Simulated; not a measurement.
# Calculations on CH₇BFN

Part 1: Relaxation

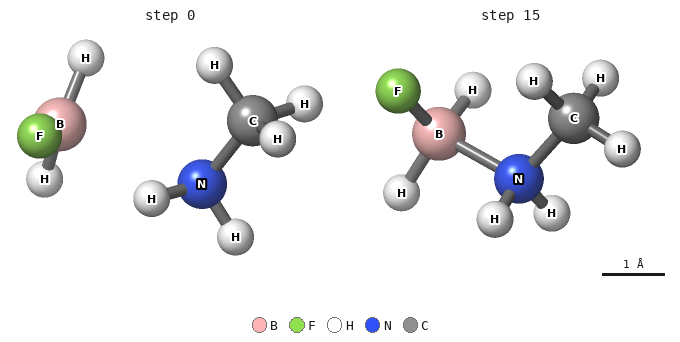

The structure of CH7BFN before (left) and after (right) a relaxation, at one scale.

A ball-and-stick model, seen at a tilt.

The run was meant to prepare an end point of a later path (reaction) calculation, from a guessed geometry; whether the relaxed structure still is that end point isn't judged here.

All numbers below come from an electronic-structure code, RKS BLYP-D4/6-31G*. Settings: no spin polarisation; force threshold 0.03 eV/Å; at most 50 steps.

> What changed between the two?

The largest move after the best rigid fit is that of an H atom, 0.96 Å. By element the largest moves are H 0.96 Å, F 0.79 Å, B 0.70 Å, N 0.39 Å, C 0.31 Å. Near-neighbour distances that change, for instance: B–N 2.737 → 1.696 Å, B–F 1.340 → 1.409 Å, B–H 1.204 → 1.223 Å, C–N 1.480 → 1.499 Å. New bonds form, among them: B–N (2.74 → 1.70 Å). Among the angles between lasting bonds that change: H–B–H 124.4° → 115.7°, N–C–H 114.9° → 112.0°, F–B–H 117.8° → 114.9°. Over 13 accepted moves (15 points after the start) the energy falls by 79.6 kJ/mol. The largest force component goes from 0.71 to 0.014 eV/Å. The line search rejected the trial steps at points 1, 7 of the run, counted from 0. Cost: 19 s on 1 thread of AMD EPYC 9R45 96-Core Processor (Zen 5) (shared host), peak memory 0.16 GiB.

Part 2: Relaxation

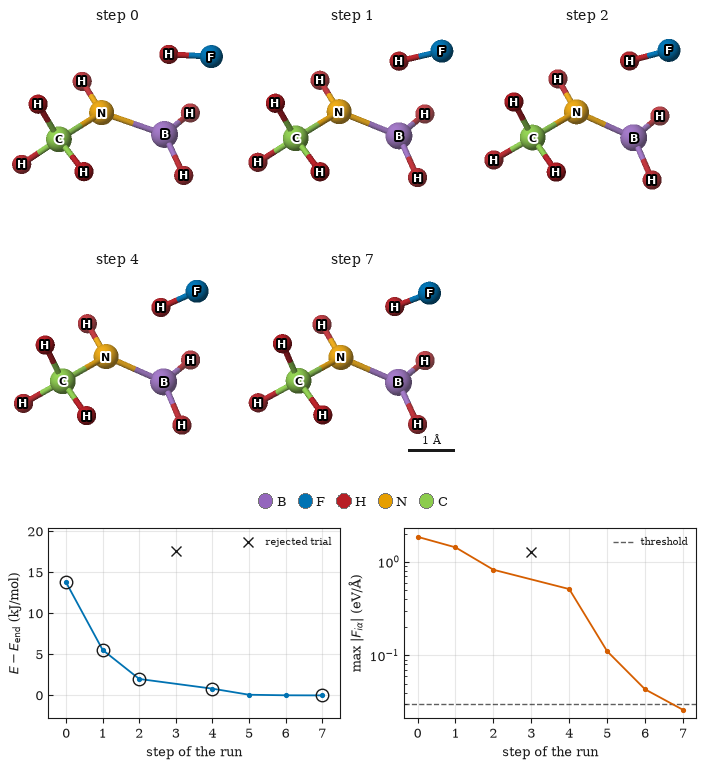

Frames of a relaxation of CH₇BFN, marked on the history of the run. Style: ball-and-stick. Shown from a free direction.

The run was meant to prepare an end point of a later path (reaction) calculation, from a guessed geometry; whether the relaxed structure still is that end point isn't judged here.

The calculation used an electronic-structure code, RKS BLYP-D4/6-31G*. Set-up: no spin polarisation; force threshold 0.03 eV/Å; at most 50 steps.

> Describe the path.

The largest move after the best rigid fit is that of the F atom, 0.49 Å. By element the largest moves are F 0.49 Å, H 0.28 Å, B 0.13 Å, C 0.12 Å, N 0.10 Å. Near-neighbour distances that change, for instance: B–N 1.482 → 1.413 Å, F–H 0.941 → 0.957 Å, C–N 1.469 → 1.476 Å. The energy falls by 13.8 kJ/mol in 6 accepted moves (7 points after the start). The largest force component goes from 1.9 to 0.026 eV/Å. The line search rejected the trial step at point 3 of the run, counted from 0. From step 0 to 1: an H atom moves most (0.19 Å), energy −8.24 kJ/mol. From step 1 to 2: the F atom moves most (0.19 Å), energy −3.54 kJ/mol. From step 2 to 4: the F atom moves most (0.09 Å), energy −1.18 kJ/mol. From step 4 to 7: the F atom moves most (0.11 Å), energy −0.82 kJ/mol.

```csv
step,"E − E(0), kJ/mol","largest force component, eV/Å",note
0,0.00,1.8538,
1,-8.24,1.4303,
2,-11.78,0.8241,
3,3.80,1.2818,rejected
4,-12.96,0.5122,
5,-13.70,0.1109,
6,-13.77,0.0434,
7,-13.78,0.0262,
```

Limits of the set-up: the start holds two separate molecules, 2.3 Å apart at their closest, whose relative position is a soft coordinate.

Part 3: Path

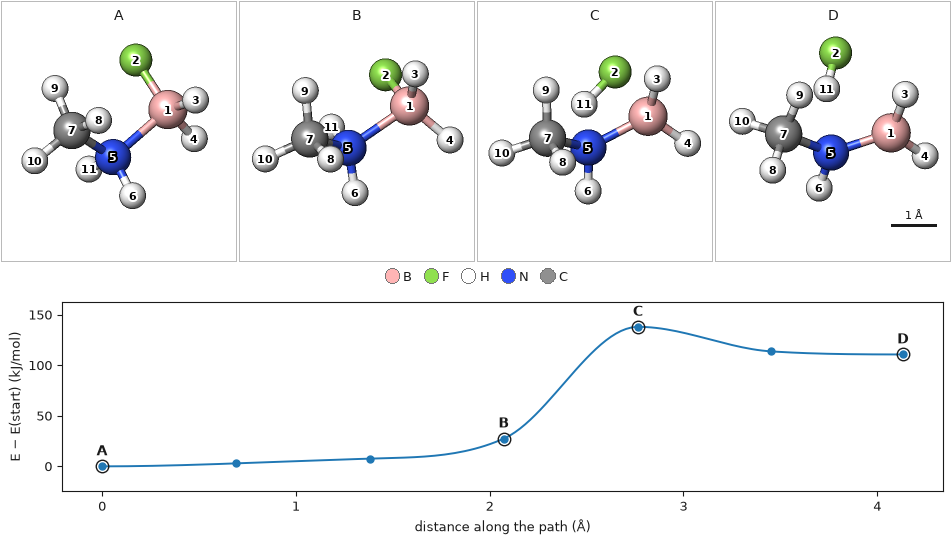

A nudged-elastic-band calculation for CH₇BFN. Images are numbered from 0 (start) to 6 (end). Frames A to D are images 0, 3, 4, 6. Style: ball-and-stick. Shown from a free direction.

Method: RKS BLYP-D4/6-31G* in the program. Set-up: 5 movable images; climbing image; force threshold 0.05 eV/Å; iteration limit 60; starting path through a guess of the saddle point.

### Describe the mechanism and the energy profile.

Forward barrier 138.0 kJ/mol, backward barrier 27.3 kJ/mol, with image 4 at the top; the reaction energy is +110.7 kJ/mol. Breaking: B1–F2 (1.41 → 1.89 at the top → 2.83 Å), N5–H11 (1.03 → 1.48 at the top → 1.95 Å). Forming: F2–H11 (2.66 → 1.07 at the top → 0.96 Å). The band converged in 14 iterations. The largest component of the band force went from 7.9 to 0.031 eV/Å. The climbing image converged on the top of the path. Its vibrational analysis gives one imaginary mode (496i cm⁻¹), as a transition state must have.

Cost: 72 s on 1 thread of AMD EPYC 9R45 96-Core Processor (Zen 5) (shared host), peak memory 0.13 GiB.
